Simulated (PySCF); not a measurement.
# AsBH₆N₂: NMR shifts at several levels of theory

Aim: compute the NMR shifts of AsBH₆N₂ (`NB(N)[AsH2]`) at several levels, and see how far they spread and what each costs.

Programs: PySCF 2.14.0, with density-fitted response routines of our own. Each step states its level of theory. These are calculated values for one molecule in the gas phase, unless marked as measured. Atoms count from 0, in the outputs and in this text.

## 1. The starting structure

10 atoms, charge 0, multiplicity 1; geometry from: GFN2-xTB. The atoms were then displaced at random by about 0.01 Å, so the start is not that level's minimum.

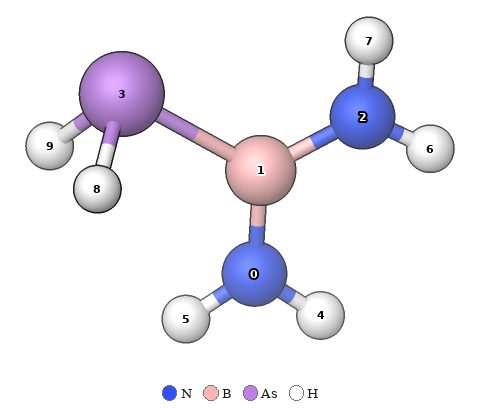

The starting geometry (nitrogen blue, boron pink, arsenic purple, hydrogen white), atoms numbered.

## 2. Relaxing the molecule at PBE0-D3(BJ)/def2-SVP

The job: settings as JSON, then the geometry in Å.

```
{"job": {"xc": "PBE0", "basis": "def2-SVP", "d3": "d3bj", "grid": 1, "shake": 0.01, "kind": "geom"}, "charge": 0, "multiplicity": 1}
N     -0.568720     1.118090     0.106320
B     -0.131980    -0.168870    -0.094950
N     -1.069270    -1.172440    -0.429500
As     1.889940    -0.632410     0.092240
H     -1.558170     1.408500     0.016790
H      0.015200     1.914080     0.331500
H     -2.028110    -1.013830    -0.523570
H     -0.771940    -2.122440    -0.581300
H      1.949760    -0.040980     1.501350
H      2.323720     0.689380    -0.439940
```

On the command line:

```
> OMP_NUM_THREADS=1 python probes_run.py task.json out
```

One launch serves the whole session: the jobs run in the order shown.

The log of the run:

```text
step   0  E = -2373.11404599  max force = 0.044821
step   1  E = -2373.11695881  max force = 0.012513
step   2  E = -2373.11765254  max force = 0.008060
step   3  E = -2373.11839062  max force = 0.003267
step   4  E = -2373.11856325  max force = 0.001626
step   5  E = -2373.11862040  max force = 0.001206
step   6  E = -2373.11865678  max force = 0.000807
step   7  E = -2373.11869443  max force = 0.000453
step   8  E = -2373.11870294  max force = 0.000175
optimisation converged
```

Wall time 33 s (1 thread of Arm Neoverse V1, shared host); peak memory 0.42 GiB.

Along the way:

| step | energy from step 0 (eV) | largest force component (eV/Å) |
| --- | --- | --- |
| 0 | 0.0000 | 2.3048 |
| 1 | -0.0793 | 0.6434 |
| 2 | -0.0981 | 0.4145 |
| 3 | -0.1182 | 0.1680 |
| 4 | -0.1229 | 0.0836 |
| 5 | -0.1245 | 0.0620 |
| 6 | -0.1255 | 0.0415 |
| 7 | -0.1265 | 0.0233 |
| 8 | -0.1267 | 0.0090 |

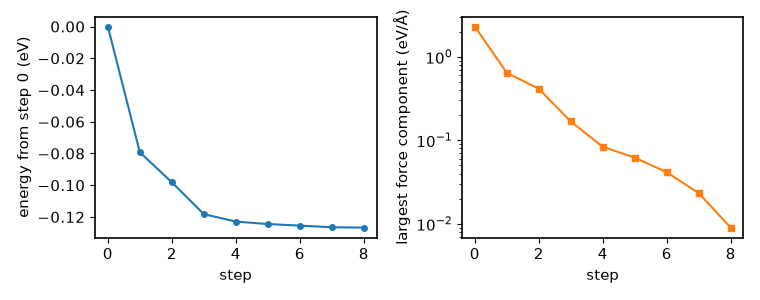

Energy and force, step by step.

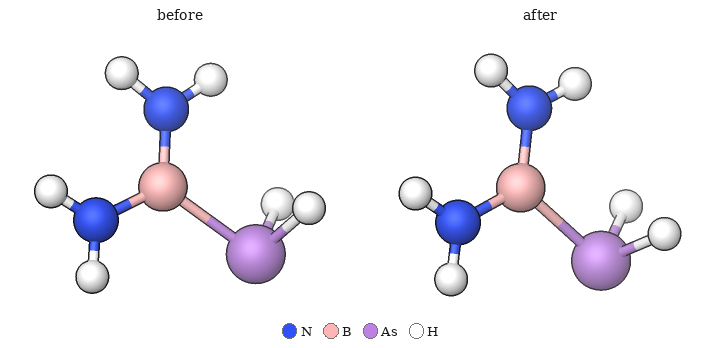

Before and after, at one scale.

Distances of close pairs at the start and the end, largest changes first:

| bond | before (Å) | after (Å) | change (Å) |
| --- | --- | --- | --- |
| As3–H9 | 1.489 | 1.526 | +0.037 |
| N2–H6 | 0.976 | 1.012 | +0.036 |
| N0–B1 | 1.374 | 1.409 | +0.035 |
| N0–H4 | 1.035 | 1.012 | -0.023 |
| B1–As3 | 2.083 | 2.075 | -0.007 |
| N0–H5 | 1.013 | 1.008 | -0.004 |
| As3–H8 | 1.529 | 1.526 | -0.003 |
| B1–N2 | 1.413 | 1.410 | -0.003 |

The end geometry stands in the next job.

| at the end point | value |
| --- | --- |
| point group (found at 0.08 Å tolerance) | C1 |
| rotational constants (GHz, main isotopes) | 8.400, 2.576, 2.009 |
| dipole moment (D) | 2.93 |

## 3. Nuclear shieldings: HF/pcSseg-2

The job: settings as JSON, then the geometry in Å.

```
{"job": {"kind": "nmr", "xc": "HF", "basis": "pcSseg-2", "pop": false}, "charge": 0, "multiplicity": 1}
N     -0.580231     1.188910     0.230564
B     -0.177083    -0.124366    -0.083388
N     -1.091035    -1.178593    -0.289215
As     1.830769    -0.612635    -0.276539
H     -1.547122     1.475923     0.316845
H      0.081248     1.931642     0.397203
H     -2.094829    -1.081260    -0.204159
H     -0.795448    -2.106389    -0.553921
H      2.159601    -0.292672     1.179208
H      2.264171     0.776621    -0.735974
```

With the program's defaults for keys left out, this is: GIAO HF/pcSseg-2 NMR shielding, non-relativistic, gas phase.

The log of the run:

```text
final grid: 78504 points
cycle   1  E = -2371.3842199393  dE = -4.858e-01  |g| = 6.075e-01  |ddm| = 2.128e+00
cycle   2  E = -2371.4320474087  dE = -4.783e-02  |g| = 2.925e-01  |ddm| = 3.677e-01
cycle   3  E = -2371.4385827268  dE = -6.535e-03  |g| = 7.125e-02  |ddm| = 1.070e-01
cycle   4  E = -2371.4397502767  dE = -1.168e-03  |g| = 1.511e-02  |ddm| = 6.823e-02
cycle   5  E = -2371.4398491035  dE = -9.883e-05  |g| = 4.410e-03  |ddm| = 2.270e-02
cycle   6  E = -2371.4398580276  dE = -8.924e-06  |g| = 1.428e-03  |ddm| = 6.288e-03
cycle   7  E = -2371.4398595234  dE = -1.496e-06  |g| = 3.610e-04  |ddm| = 3.131e-03
cycle   8  E = -2371.4398596343  dE = -1.109e-07  |g| = 8.174e-05  |ddm| = 9.274e-04
cycle   9  E = -2371.4398596398  dE = -5.502e-09  |g| = 2.431e-05  |ddm| = 2.182e-04
cycle  10  E = -2371.4398596403  dE = -4.911e-10  |g| = 7.401e-06  |ddm| = 7.060e-05
converged SCF energy = -2371.4398596403

GIAO shielding tensors (ppm)
atom      isotropic    diamagn.    paramagn.     s11        s22        s33       span
  0 N      199.745     318.582    -118.837    143.882    206.460    248.894    105.012
  1 B       79.306     189.603    -110.298     58.520     66.836    112.562     54.042
  2 N      196.905     317.752    -120.848    134.393    209.945    246.376    111.984
  3 As    1962.795    2876.837    -914.042   1859.591   1991.692   2037.101    177.510
  4 H       29.129      31.574      -2.445     22.610     25.532     39.245     16.635
  5 H       29.021      32.231      -3.210     21.685     28.408     36.971     15.286
  6 H       29.201      31.234      -2.032     22.738     25.678     39.187     16.449
  7 H       28.831      31.109      -2.278     21.695     27.919     36.880     15.185
  8 H       29.641      30.486      -0.845     23.572     24.527     40.825     17.253
  9 H       29.958      30.888      -0.930     23.393     25.217     41.265     17.872
```

It took 16 s on 1 thread of Arm Neoverse V1, shared host; peak memory 0.95 GiB.

The references, computed at this level on geometries of the same kind, shield at (ppm): 1H TMS 31.68, 15N NH3 260.7, 11B BF3·OEt2 114.5, 75As AsH3 1971. Their shielding less the atom's gives the shift. The references are single molecules in the gas phase, so shifts against H2O, NH3, PH3, H3PO4 or CFCl3 are not on the usual liquid scales and can be off by tens of ppm. Shifts against hydride references such as AlH4− lie on their own scale. Atoms listed in one row are averaged.

| atoms | environment | σ (ppm) | δ (ppm) |
| --- | --- | --- | --- |
| H4, H5, H6, H7 | hydrogen on a nitrogen bonded to B | 29.05 | 2.64 |
| H8, H9 | hydrogen on an arsenic bonded to B | 29.80 | 1.88 |
| N0, N2 | nitrogen bonded to B, 2 H | 198.3 | 62.4 |
| B1 | boron bonded to As, 2 N | 79.3 | 35.2 |
| As3 | arsenic bonded to B, 2 H | 1963 | 8 |

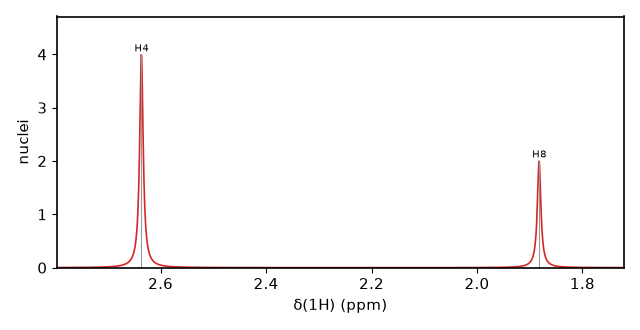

1H lines at the computed shifts, without couplings. Lines are broadened to a width of 0.01 ppm (Lorentzian).

## 4. Nuclear shieldings: LDA/pcSseg-2

Same as in step 3 but for these lines:

```diff
@@ -1,2 +1,2 @@
-{"job": {"kind": "nmr", "xc": "HF", "basis": "pcSseg-2", "pop": false}, "charge": 0, "multiplicity": 1}
+{"job": {"kind": "nmr", "xc": "LDA", "basis": "pcSseg-2", "pop": false}, "charge": 0, "multiplicity": 1}
 N     -0.580231     1.188910     0.230564
```

Level: GIAO LDA/pcSseg-2 NMR shielding, non-relativistic, gas phase.

The log of the run:

```text
coarse grid: 37584 points
cycle   1  E = -2369.4349464674  dE = -6.108e-01  |g| = 1.292e+00  |ddm| = 2.296e+00
cycle   2  E = -2369.1858847048  dE =  2.491e-01  |g| = 1.617e+00  |ddm| = 1.233e+00
cycle   3  E = -2369.5328279210  dE = -3.469e-01  |g| = 3.841e-01  |ddm| = 1.007e+00
cycle   4  E = -2369.5663547706  dE = -3.353e-02  |g| = 9.150e-02  |ddm| = 2.771e-01
cycle   5  E = -2369.5674950883  dE = -1.140e-03  |g| = 1.707e-02  |ddm| = 4.466e-02
cycle   6  E = -2369.5675454762  dE = -5.039e-05  |g| = 7.354e-03  |ddm| = 1.615e-02
cycle   7  E = -2369.5675577195  dE = -1.224e-05  |g| = 2.864e-03  |ddm| = 5.339e-03
cycle   8  E = -2369.5675596075  dE = -1.888e-06  |g| = 5.124e-04  |ddm| = 2.069e-03
final grid: 78504 points
cycle   9  E = -2369.5674932122  dE =  6.040e-08  |g| = 9.354e-04  |ddm| = 2.838e-03
cycle  10  E = -2369.5674925630  dE =  6.493e-07  |g| = 1.892e-03  |ddm| = 1.801e-03
cycle  11  E = -2369.5674934182  dE = -8.553e-07  |g| = 2.067e-04  |ddm| = 1.171e-03
cycle  12  E = -2369.5674934283  dE = -1.004e-08  |g| = 2.565e-05  |ddm| = 1.394e-04
cycle  13  E = -2369.5674934285  dE = -1.951e-10  |g| = 8.527e-06  |ddm| = 2.885e-05
converged SCF energy = -2369.5674934285

GIAO shielding tensors (ppm)
atom      isotropic    diamagn.    paramagn.     s11        s22        s33       span
  0 N      177.424     318.221    -140.797    115.452    185.092    231.728    116.275
  1 B       60.381     191.479    -131.098     36.358     45.857     98.928     62.570
  2 N      177.092     317.118    -140.026    108.403    193.705    229.166    120.763
  3 As    1846.086    2877.489   -1031.402   1732.409   1872.873   1932.978    200.569
  4 H       28.022      31.330      -3.307     22.471     24.149     37.447     14.976
  5 H       28.040      31.955      -3.915     21.388     27.737     34.995     13.608
  6 H       28.207      30.948      -2.742     22.866     24.432     37.322     14.456
  7 H       27.867      30.804      -2.937     21.537     27.136     34.929     13.392
  8 H       28.472      28.734      -0.262     22.325     23.468     39.623     17.298
  9 H       28.854      29.128      -0.274     22.363     24.205     39.994     17.631
```

Run time: 31 s. Hardware: 1 thread of Arm Neoverse V1, shared host; peak memory 0.87 GiB.

Key values: δ N0 89.4, B1 30.6, As3 49, H4 2.74, H8 2.11 ppm (means over like atoms).

## 5. NMR shieldings: PBE/pcSseg-2

Same as in step 4 but for these lines:

```diff
@@ -1,2 +1,2 @@
-{"job": {"kind": "nmr", "xc": "LDA", "basis": "pcSseg-2", "pop": false}, "charge": 0, "multiplicity": 1}
+{"job": {"kind": "nmr", "xc": "PBE", "basis": "pcSseg-2", "pop": false}, "charge": 0, "multiplicity": 1}
 N     -0.580231     1.188910     0.230564
```

With the program's defaults for keys left out, this is: GIAO PBE/pcSseg-2 NMR shielding, non-relativistic, gas phase.

The log of the run:

```text
coarse grid: 37584 points
cycle   1  E = -2373.3999519717  dE = -5.999e-01  |g| = 1.207e+00  |ddm| = 2.189e+00
cycle   2  E = -2373.1741136950  dE =  2.258e-01  |g| = 1.517e+00  |ddm| = 1.197e+00
cycle   3  E = -2373.4927442024  dE = -3.186e-01  |g| = 3.399e-01  |ddm| = 9.650e-01
cycle   4  E = -2373.5193594758  dE = -2.662e-02  |g| = 8.394e-02  |ddm| = 2.540e-01
cycle   5  E = -2373.5203064888  dE = -9.470e-04  |g| = 1.514e-02  |ddm| = 3.944e-02
cycle   6  E = -2373.5203421578  dE = -3.567e-05  |g| = 6.491e-03  |ddm| = 1.509e-02
cycle   7  E = -2373.5203520704  dE = -9.913e-06  |g| = 2.621e-03  |ddm| = 4.968e-03
final grid: 78504 points
cycle   8  E = -2373.5202782393  dE =  4.654e-06  |g| = 5.524e-03  |ddm| = 5.384e-03
cycle   9  E = -2373.5202538715  dE =  2.437e-05  |g| = 1.210e-02  |ddm| = 8.775e-03
cycle  10  E = -2373.5202844447  dE = -3.057e-05  |g| = 8.734e-04  |ddm| = 5.895e-03
cycle  11  E = -2373.5202845579  dE = -1.133e-07  |g| = 9.066e-05  |ddm| = 5.108e-04
cycle  12  E = -2373.5202845604  dE = -2.488e-09  |g| = 1.174e-05  |ddm| = 1.046e-04
cycle  13  E = -2373.5202845605  dE = -3.547e-11  |g| = 3.746e-06  |ddm| = 1.099e-05
converged SCF energy = -2373.5202845605

GIAO shielding tensors (ppm)
atom      isotropic    diamagn.    paramagn.     s11        s22        s33       span
  0 N      178.919     317.553    -138.634    120.607    183.696    232.453    111.846
  1 B       63.407     191.137    -127.730     40.277     50.255     99.688     59.411
  2 N      178.287     316.329    -138.043    113.820    191.207    229.833    116.014
  3 As    1845.916    2877.805   -1031.890   1738.441   1878.951   1920.354    181.912
  4 H       28.491      31.599      -3.108     22.978     24.778     37.715     14.737
  5 H       28.539      32.219      -3.681     21.948     28.288     35.379     13.431
  6 H       28.677      31.154      -2.477     23.362     25.051     37.617     14.254
  7 H       28.379      30.975      -2.596     22.078     27.735     35.324     13.246
  8 H       29.051      29.677      -0.626     23.039     24.144     39.970     16.930
  9 H       29.421      30.043      -0.622     23.072     24.844     40.347     17.276
```

It took 35 s on 1 thread of Arm Neoverse V1, shared host; peak memory 0.93 GiB.

Key values: δ N0 82.4, B1 29.3, As3 35, H4 2.66, H8 1.94 ppm (means over like atoms).

## 6. Shielding tensors: BLYP/pcSseg-2

Same as in step 5 but for these lines:

```diff
@@ -1,2 +1,2 @@
-{"job": {"kind": "nmr", "xc": "PBE", "basis": "pcSseg-2", "pop": false}, "charge": 0, "multiplicity": 1}
+{"job": {"kind": "nmr", "xc": "BLYP", "basis": "pcSseg-2", "pop": false}, "charge": 0, "multiplicity": 1}
 N     -0.580231     1.188910     0.230564
```

With the program's defaults for keys left out, this is: GIAO BLYP/pcSseg-2 NMR shielding, non-relativistic, gas phase.

The log of the run:

```text
coarse grid: 37584 points
cycle   1  E = -2373.8991412025  dE = -5.818e-01  |g| = 1.249e+00  |ddm| = 2.179e+00
cycle   2  E = -2373.6116012622  dE =  2.875e-01  |g| = 1.645e+00  |ddm| = 1.295e+00
cycle   3  E = -2374.0013914195  dE = -3.898e-01  |g| = 3.691e-01  |ddm| = 1.063e+00
cycle   4  E = -2374.0324529590  dE = -3.106e-02  |g| = 8.676e-02  |ddm| = 2.639e-01
cycle   5  E = -2374.0332958825  dE = -8.429e-04  |g| = 1.676e-02  |ddm| = 3.604e-02
cycle   6  E = -2374.0333367542  dE = -4.087e-05  |g| = 7.591e-03  |ddm| = 1.711e-02
cycle   7  E = -2374.0333496672  dE = -1.291e-05  |g| = 2.980e-03  |ddm| = 5.394e-03
cycle   8  E = -2374.0333516461  dE = -1.979e-06  |g| = 4.144e-04  |ddm| = 2.223e-03
final grid: 78504 points
cycle   9  E = -2374.0332747000  dE = -7.917e-09  |g| = 7.268e-04  |ddm| = 3.262e-03
cycle  10  E = -2374.0332743260  dE =  3.741e-07  |g| = 1.428e-03  |ddm| = 1.470e-03
cycle  11  E = -2374.0332748325  dE = -5.066e-07  |g| = 1.535e-04  |ddm| = 9.409e-04
cycle  12  E = -2374.0332748384  dE = -5.878e-09  |g| = 2.351e-05  |ddm| = 1.111e-04
cycle  13  E = -2374.0332748385  dE = -1.414e-10  |g| = 7.009e-06  |ddm| = 2.349e-05
converged SCF energy = -2374.0332748385

GIAO shielding tensors (ppm)
atom      isotropic    diamagn.    paramagn.     s11        s22        s33       span
  0 N      177.103     315.935    -138.832    120.818    178.598    231.893    111.075
  1 B       60.087     189.795    -129.708     37.365     46.046     96.850     59.485
  2 N      176.587     314.768    -138.181    114.329    186.220    229.211    114.881
  3 As    1791.664    2877.151   -1085.486   1681.509   1827.141   1866.343    184.834
  4 H       28.730      31.985      -3.254     23.295     25.143     37.752     14.457
  5 H       28.799      32.493      -3.693     22.262     28.612     35.525     13.263
  6 H       28.929      31.537      -2.609     23.700     25.424     37.662     13.962
  7 H       28.657      31.309      -2.652     22.414     28.070     35.487     13.073
  8 H       29.309      29.831      -0.521     23.454     24.528     39.947     16.493
  9 H       29.677      30.204      -0.527     23.473     25.211     40.346     16.873
```

Run time: 35 s. Hardware: 1 thread of Arm Neoverse V1, shared host; peak memory 0.84 GiB.

Key values: δ N0 80.7, B1 31.0, As3 43, H4 2.60, H8 1.88 ppm (means over like atoms).

## 7. Shielding tensors: BP86/pcSseg-2

Same as in step 6 but for these lines:

```diff
@@ -1,2 +1,2 @@
-{"job": {"kind": "nmr", "xc": "BLYP", "basis": "pcSseg-2", "pop": false}, "charge": 0, "multiplicity": 1}
+{"job": {"kind": "nmr", "xc": "BP86", "basis": "pcSseg-2", "pop": false}, "charge": 0, "multiplicity": 1}
 N     -0.580231     1.188910     0.230564
```

With the program's defaults for keys left out, this is: GIAO BP86/pcSseg-2 NMR shielding, non-relativistic, gas phase.

The log of the run:

```text
coarse grid: 37584 points
cycle   1  E = -2374.1914577872  dE = -5.944e-01  |g| = 1.203e+00  |ddm| = 2.183e+00
cycle   2  E = -2373.9751521006  dE =  2.163e-01  |g| = 1.505e+00  |ddm| = 1.121e+00
cycle   3  E = -2374.2854936832  dE = -3.103e-01  |g| = 3.320e-01  |ddm| = 9.023e-01
cycle   4  E = -2374.3107939884  dE = -2.530e-02  |g| = 8.171e-02  |ddm| = 2.451e-01
cycle   5  E = -2374.3117108219  dE = -9.168e-04  |g| = 1.407e-02  |ddm| = 3.837e-02
cycle   6  E = -2374.3117423237  dE = -3.150e-05  |g| = 5.847e-03  |ddm| = 1.374e-02
cycle   7  E = -2374.3117500268  dE = -7.703e-06  |g| = 2.397e-03  |ddm| = 4.421e-03
final grid: 78504 points
cycle   8  E = -2374.3116639623  dE =  3.776e-06  |g| = 4.986e-03  |ddm| = 5.006e-03
cycle   9  E = -2374.3116446100  dE =  1.935e-05  |g| = 1.083e-02  |ddm| = 7.802e-03
cycle  10  E = -2374.3116689725  dE = -2.436e-05  |g| = 7.988e-04  |ddm| = 5.243e-03
cycle  11  E = -2374.3116690009  dE = -2.837e-08  |g| = 8.244e-05  |ddm| = 4.430e-04
cycle  12  E = -2374.3116690029  dE = -1.974e-09  |g| = 1.277e-05  |ddm| = 9.005e-05
cycle  13  E = -2374.3116690029  dE = -3.638e-11  |g| = 3.700e-06  |ddm| = 1.008e-05
converged SCF energy = -2374.3116690029

GIAO shielding tensors (ppm)
atom      isotropic    diamagn.    paramagn.     s11        s22        s33       span
  0 N      178.834     317.456    -138.622    121.016    184.037    231.450    110.435
  1 B       63.922     191.611    -127.689     41.238     51.005     99.521     58.283
  2 N      178.232     316.268    -138.037    114.326    191.477    228.891    114.565
  3 As    1831.288    2877.781   -1046.494   1723.417   1865.857   1904.589    181.172
  4 H       28.568      31.718      -3.150     23.036     24.890     37.778     14.743
  5 H       28.609      32.287      -3.678     22.034     28.379     35.415     13.381
  6 H       28.746      31.272      -2.527     23.404     25.154     37.679     14.275
  7 H       28.456      31.063      -2.607     22.170     27.831     35.368     13.199
  8 H       29.097      29.604      -0.507     23.112     24.214     39.964     16.852
  9 H       29.464      29.981      -0.517     23.138     24.905     40.350     17.212
```

It took 35 s on 1 thread of Arm Neoverse V1, shared host; peak memory 0.89 GiB.

Key values: δ N0 80.7, B1 29.4, As3 34, H4 2.64, H8 1.95 ppm (means over like atoms).

## 8. NMR shieldings: OPBE/pcSseg-2

Same as in step 7 but for these lines:

```diff
@@ -1,2 +1,2 @@
-{"job": {"kind": "nmr", "xc": "BP86", "basis": "pcSseg-2", "pop": false}, "charge": 0, "multiplicity": 1}
+{"job": {"kind": "nmr", "xc": "OPBE", "basis": "pcSseg-2", "pop": false}, "charge": 0, "multiplicity": 1}
 N     -0.580231     1.188910     0.230564
```

With the program's defaults for keys left out, this is: GIAO OPBE/pcSseg-2 NMR shielding, non-relativistic, gas phase.

The log of the run:

```text
coarse grid: 37584 points
cycle   1  E = -2374.5082513384  dE = -6.339e-01  |g| = 9.675e-01  |ddm| = 2.194e+00
cycle   2  E = -2374.3551513515  dE =  1.531e-01  |g| = 1.145e+00  |ddm| = 1.176e+00
cycle   3  E = -2374.5852230153  dE = -2.301e-01  |g| = 2.709e-01  |ddm| = 8.874e-01
cycle   4  E = -2374.6026604855  dE = -1.744e-02  |g| = 5.850e-02  |ddm| = 2.145e-01
cycle   5  E = -2374.6032920099  dE = -6.315e-04  |g| = 9.952e-03  |ddm| = 4.631e-02
cycle   6  E = -2374.6033012484  dE = -9.239e-06  |g| = 7.327e-03  |ddm| = 9.278e-03
cycle   7  E = -2374.6033139209  dE = -1.267e-05  |g| = 1.297e-03  |ddm| = 4.657e-03
cycle   8  E = -2374.6033143135  dE = -3.926e-07  |g| = 5.321e-04  |ddm| = 1.377e-03
final grid: 78504 points
cycle   9  E = -2374.6032525952  dE =  6.068e-08  |g| = 1.031e-03  |ddm| = 3.875e-03
cycle  10  E = -2374.6032518885  dE =  7.067e-07  |g| = 1.927e-03  |ddm| = 2.259e-03
cycle  11  E = -2374.6032528873  dE = -9.988e-07  |g| = 1.716e-04  |ddm| = 1.390e-03
cycle  12  E = -2374.6032528946  dE = -7.263e-09  |g| = 1.939e-05  |ddm| = 1.201e-04
cycle  13  E = -2374.6032528946  dE = -8.276e-11  |g| = 6.151e-06  |ddm| = 1.880e-05
converged SCF energy = -2374.6032528946

GIAO shielding tensors (ppm)
atom      isotropic    diamagn.    paramagn.     s11        s22        s33       span
  0 N      185.318     319.751    -134.433    129.084    191.452    235.419    106.336
  1 B       70.702     192.605    -121.904     48.649     59.491    103.965     55.315
  2 N      184.455     318.325    -133.870    122.642    197.675    233.049    110.407
  3 As    1881.395    2880.574    -999.178   1777.782   1914.349   1952.056    174.275
  4 H       28.507      31.120      -2.613     22.867     24.769     37.883     15.016
  5 H       28.521      31.875      -3.355     21.849     28.213     35.501     13.653
  6 H       28.675      30.622      -1.947     23.196     25.018     37.809     14.613
  7 H       28.351      30.461      -2.109     21.937     27.675     35.443     13.506
  8 H       29.048      30.192      -1.144     22.981     24.078     40.086     17.104
  9 H       29.397      30.494      -1.097     23.004     24.753     40.435     17.431
```

Run time: 35 s. Hardware: 1 thread of Arm Neoverse V1, shared host; peak memory 0.84 GiB.

Key values: δ N0 77.9, B1 27.0, As3 23, H4 2.69, H8 1.98 ppm (means over like atoms).

[end of part 1 of 2]
